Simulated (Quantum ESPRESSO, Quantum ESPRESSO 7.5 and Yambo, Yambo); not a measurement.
# Excitons of PtSe2 (1T monolayer) on ever denser meshes

Aim: follow the lowest exciton of PtSe2 (1T monolayer) as the mesh is refined.

Program: Quantum ESPRESSO 7.5 and Yambo 5.3.0. Level of theory: PBE and many-body steps on it, plane waves. Results are calculated unless marked as measured.

## Step 1: Starting point

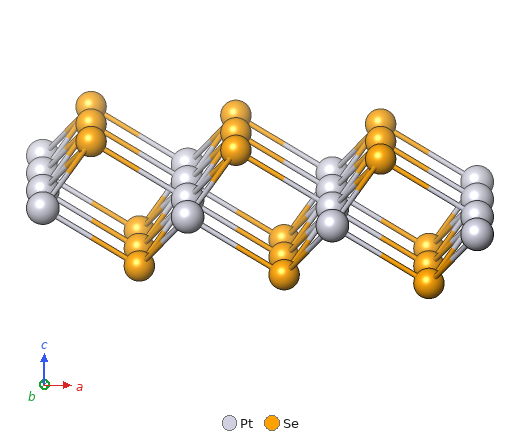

Start, viewed nearly edge on; platinum light grey, selenium orange. 3×3×1 cells are drawn. Some periodic images of atoms are drawn too.

The cell holds 3 atoms: 1 Pt and 2 Se. Its edges and angles: a = 3.751 Å, b = 3.751 Å, c = 15.000 Å, α = 90.0°, β = 90.0°, γ = 120.0°. Vacuum lies along c.

The structure was relaxed with PBE. The runs that relaxed it are not among those shown. Spin-orbit coupling is left out unless a step names it.

## Step 2: Empty states on the mesh, 6×6×1 mesh, 118 bands

This step: Quantum ESPRESSO 7.5; DFT, PBE, plane waves, norm-conserving pseudopotentials.

The sums over transitions need many empty states on a uniform mesh; this step solves for them.

pw.in reads:

```
&control
  calculation = 'nscf'
  prefix = 'x'
  outdir = 'o'
  pseudo_dir = 'pseudo'
/
&system
  ibrav = 0
  nat = 3
  ntyp = 2
  ecutwfc = 104.0
  nbnd = 118
  force_symmorphic = .true.
/
&electrons
  conv_thr = 1e-9
  electron_maxstep = 80
  diago_full_acc = .true.
  diago_thr_init = 5e-6
/
ATOMIC_SPECIES
  Pt 195.08 Pt.upf
  Se 78.971 Se.upf
CELL_PARAMETERS angstrom
  3.7512086967 -0.0000000002 0.0000000000
  -1.8756043482 3.2486420263 0.0000000000
  0.0000000000 0.0000000000 15.0000000000
ATOMIC_POSITIONS crystal
  Pt 0.0000000000 0.0000000000 0.5000000000
  Se 0.3333333333 0.6666666667 0.5869754134
  Se 0.6666666667 0.3333333333 0.4130245866
K_POINTS automatic
  6 6 1 0 0 0
```

The run is started by

```console
> OMP_NUM_THREADS=1 mpirun -n 8 pw.x -nk 4 -in pw.in > pw.out
```

What it wrote:

```text
Program PWSCF v.7.5 starts

     This program is part of the open-source Quantum ESPRESSO suite
     for quantum simulation of materials; please cite
         "P. Giannozzi et al., J. Phys.:Condens. Matter 21 395502 (2009);
         "P. Giannozzi et al., J. Phys.:Condens. Matter 29 465901 (2017);
         "P. Giannozzi et al., J. Chem. Phys. 152 154105 (2020);
     in publications or presentations arising from this work. More details at

     Atomic positions and unit cell read from directory:
     o/x.save/

     Message from routine setup:
[...]
22.3277  23.0742  23.2370  23.3912  23.7947  23.9118  24.5078  24.5459
     [... 3 further rows ...]
    32.6322  32.8113  33.3457  33.4161  33.7411  33.7610  34.1367  34.3648
    34.6105  34.7075  34.7136  35.0110  35.5879  35.6873

          k =-0.0000-0.5774 0.0000 ( 21988 PWs)   bands (ev):

     [... further k-points ...]

     highest occupied, lowest unoccupied level (ev):     0.5608    2.2323

     XML data file, pseudopotentials, collected wavefunctions

=------------------------------------------------------------------------------=
   JOB DONE.
=------------------------------------------------------------------------------=
```

Wall time 24 s (8 MPI ranks of Arm Neoverse V2, shared host); peak memory 1.4 GiB.

Numbers from this step:

```yaml
gap: 1.671 eV
k_of_the_valence_top: 0.1667, 0.1667, 0
k_of_the_conduction_bottom: 0, 0.1667, 0
least_direct_gap: 1.743 eV
k_points_computed: 7
lowest_point_of_the_top_converged_band_above_the_valence_top: 34.85 eV
```

On this mesh the gap is 1.671 eV.

The density comes from a self-consistent run that is not shown.

## Step 3: Conversion and set-up

This step: Yambo 5.3.0; conversion and set-up on PBE, plane waves, norm-conserving pseudopotentials.

The states are converted to the many-body program's format and the q mesh is built.

The run is started by

```console
> (cd o/x.save; p2y > p2y.log; mv SAVE ../..); yambo > setup.log
```

What it wrote:

```text
 Yambo, version 5.3.0

 [02] CORE Variables Setup
 =========================

  [02.01] Unit cells
  ==================

  Cell kind             :  HCP
  Atoms in the cell     :  Pt  Se
  number of Pt atoms    :  1
  number of Se atoms    :  2

  List of atomic masses
  Mass of Pt    :  195.0800
  Mass of Se    :  78.97100

  List of atomic coordinates    : [cc]
  Pt1       :   0.00000   0.00000  14.17295  order 1
  Se1       : -0.16547E-09   4.0927       16.638      order 2
  Se2       :   3.54438   2.04635  11.70755  order 3

[...]
BZ  Q-points                                      :   36

 K/Q-points units:
 rlu = crystal or reduced units; cc = cartesian coordinates; iku = interal k-units

 Q [1]          [rlu]:  0.000000  0.000000  0.000000
 Q [2]          [rlu]: -0.31909E-17  0.16667       0.0000
 Q [3]          [rlu]: -0.63818E-17  0.33333       0.0000
 Q [4]          [rlu]:  0.95727E-17 -0.50000       0.0000
 Q [5]          [rlu]:  0.166667  0.166667  0.000000
 Q [6]          [rlu]:  0.166667  0.333333  0.000000
 Q [7]          [rlu]:  0.333333  0.333333  0.000000

  [03.01] X indexes
  =================

   [03.01.01] Sigma indexes
   ========================

 [06] Game Over & Game summary
```

## Step 4: Screening and self-energy, 6×6×1 mesh, 118 bands, screening to 108.8 eV

Now the one-shot GW correction: screening in the RPA, then the self-energy of the levels asked for.

This step: G0W0 on PBE, plane waves, norm-conserving pseudopotentials.

gw1.in reads:

```
HF_and_locXC
gw0
dyson
ppa
em1d
rim_cut
rim_w
RandQpts= 3000000
RandGvec= 100 RL
CUTGeo= "slab z"
RandGvecW= 9 RL
EXXRLvcs= 104 Ry
VXCRLvcs= 416 Ry
Chimod= "HARTREE"
% BndsRnXp
 1 | 118 |
%
NGsBlkXp= 8 Ry
% LongDrXp
 1 | 1 | 0 |
%
% GbndRnge
 1 | 118 |
%
DysSolver= "n"
ExtendOut
PPAPntXp= 27.21138 eV
% QPkrange
 5 | 5 | 32 | 35 |
 2 | 2 | 32 | 35 |
 1 | 1 | 32 | 35 |
%
```

The run is started by

```console
> OMP_NUM_THREADS=2 mpirun -n 4 yambo -F gw1.in -J gw1 -C gw1 > gw1.log
```

What it wrote:

```text
 Yambo, version 5.3.0

 [02] CORE Variables Setup
 =========================

  [... cell, symmetries and grids as in the set-up ...]

  [02.05] Energies & Occupations
  ==============================

  [X] === General ===
  [X] Electronic Temperature                        :  0.000000  0.000000 [eV K]
  [X] Bosonic    Temperature                        :  0.000000  0.000000 [eV K]
  [X] Finite Temperature mode                       : no
  [X] El. density                                   :  0.36106E+24 [cm-3]
[...]
QP @ state[ 1 ] b range                          :   32   35
  QP @ state[ 2 ] K range                          :   5   5
  QP @ state[ 2 ] b range                          :   32   35
  GF energies kind                                 : Perdew, Burke & Ernzerhof(X)+Perdew, Burke & Ernzerhof(C)
  GF WF`s kind                                     : Perdew, Burke & Ernzerhof(X)+Perdew, Burke & Ernzerhof(C)
  Xs energies kind                                 : Perdew, Burke & Ernzerhof(X)+Perdew, Burke & Ernzerhof(C)
  Xs WF`s kind                                     : Perdew, Burke & Ernzerhof(X)+Perdew, Burke & Ernzerhof(C)

 [14] Game Over & Game summary
```

Numbers from this step:

| Item | Value |
| --- | --- |
| G0W0 gap on the points computed | 2.766 eV |
| starting gap on the mesh | 1.671 eV |
| k of the valence top | 0.1667, 0.1667, 0 |
| k of the conduction bottom | 0, 0.1667, 0 |
| least direct G0W0 gap on the computed points | 2.789 eV |

The gap on the mesh goes from 1.67 eV to 2.77 eV, a correction of +1.10 eV.

The gap opens by 1.095 eV; the next steps shift the empty bands rigidly by 1.046 eV, the correction at the start's least direct gap. The exciton steps add spin-orbit coupling, which this shift does not hold.

## Step 5: Empty states on the mesh, 6×6×1 mesh, 108 bands

This step: Quantum ESPRESSO 7.5; DFT, PBE with spin-orbit coupling, plane waves, norm-conserving pseudopotentials.

pw.in: that of step 2 with these lines changed.

```diff
@@ -11,4 +11,6 @@
   ecutwfc = 104.0
-  nbnd = 118
+  nbnd = 108
   force_symmorphic = .true.
+  noncolin = .true.
+  lspinorb = .true.
 /
```

The run is started by

```console
> OMP_NUM_THREADS=1 mpirun -n 8 pw.x -nk 4 -in pw.in > pw.out
```

What it wrote:

```text
[banner, memory and clock lines left out]
Program PWSCF v.7.5 starts

     Atomic positions and unit cell read from directory:
     o/x.save/

     Message from routine setup:
     using ibrav=0 with symmetry is DISCOURAGED, use correct ibrav instead

     bravais-lattice index     =            0
     lattice parameter (alat)  =       7.0888  a.u.
     unit-cell volume          =    1233.5619 (a.u.)^3
     number of atoms/cell      =            3
     number of atomic types    =            2
     number of electrons       =        66.00
[...]
16.1386  16.1386  16.4407  16.4407

          k = 0.0000 0.3849 0.0000 ( 22140 PWs)   bands (ev):

  -207.0328-207.0328-207.0328-207.0328-150.5008-150.5008-150.5008-150.5008
  -144.6452-144.6452-144.6452-144.6452-144.6122-144.6122-144.6122-144.6122
[...]
11.3470  11.3470  11.9670  11.9670  12.1275  12.1275  12.9644  12.9644
    13.3517  13.3517  13.5783  13.5783  14.2743  14.2743  14.3381  14.3381
    14.9816  14.9816  15.3389  15.3389

          k =-0.0000-0.5774 0.0000 ( 21988 PWs)   bands (ev):

     [... further k-points ...]

     highest occupied, lowest unoccupied level (ev):     0.7733    2.2533

     XML data file, pseudopotentials, collected wavefunctions
```

Wall time 36 s (8 MPI ranks); peak memory 2.4 GiB; 4.8 min of CPU time.

Numbers from this step:

```yaml
gap: 1.480 eV
k_of_the_valence_top: 0, 0, 0
k_of_the_conduction_bottom: 0, 0.1667, 0
least_direct_gap: 1.593 eV
k_points_computed: 7
lowest_point_of_the_top_converged_band_above_the_valence_top: 13.78 eV
```

On this mesh the gap is 1.480 eV.

The density comes from a self-consistent run that is not shown, made with spin-orbit coupling and fully relativistic files.

## Step 6: Conversion and set-up

This step: Yambo 5.3.0; conversion and set-up on PBE with spin-orbit coupling, plane waves, norm-conserving pseudopotentials.

The run is started by

```console
> (cd o/x.save; p2y > p2y.log; mv SAVE ../..); yambo > setup.log
```

What it wrote:

```text
 Yambo, version 5.3.0

 [02] CORE Variables Setup
 =========================

  [02.01] Unit cells
  ==================

  Cell kind             :  HCP
  Atoms in the cell     :  Pt  Se
  number of Pt atoms    :  1
  number of Se atoms    :  2

  List of atomic masses
  Mass of Pt    :  195.0800
  Mass of Se    :  78.97100

  List of atomic coordinates    : [cc]
  Pt1       :   0.00000   0.00000  14.17295  order 1
  Se1       : -0.16547E-09   4.0927       16.638      order 2
  Se2       :   3.54438   2.04635  11.70755  order 3

[...]
BZ  Q-points                                      :   36

 K/Q-points units:
 rlu = crystal or reduced units; cc = cartesian coordinates; iku = interal k-units

 Q [1]          [rlu]:  0.000000  0.000000  0.000000
 Q [2]          [rlu]: -0.31909E-17  0.16667       0.0000
 Q [3]          [rlu]: -0.63818E-17  0.33333       0.0000
 Q [4]          [rlu]:  0.95727E-17 -0.50000       0.0000
 Q [5]          [rlu]:  0.166667  0.166667  0.000000
 Q [6]          [rlu]:  0.166667  0.333333  0.000000
 Q [7]          [rlu]:  0.333333  0.333333  0.000000

  [03.01] X indexes
  =================

   [03.01.01] Sigma indexes
   ========================

 [06] Game Over & Game summary
```

(Part 1 of 4 ends here.)

[Paths, hosts, dates, memory and timing lines, banners, echoed tables and standing remarks are left out of the program output.]

[Logs are printed without paths, hosts, clocks, repeated set-up lines and the standing remarks that a program may print on its own settings, such as how far it seeks lower states.]

[Runs of the session that timed out or met a known fault of the program may be left out.]

[Hosts, paths, dates, database ids (printed as entryN), source tags and the programs' standing remarks are cut or masked in the printed files.]
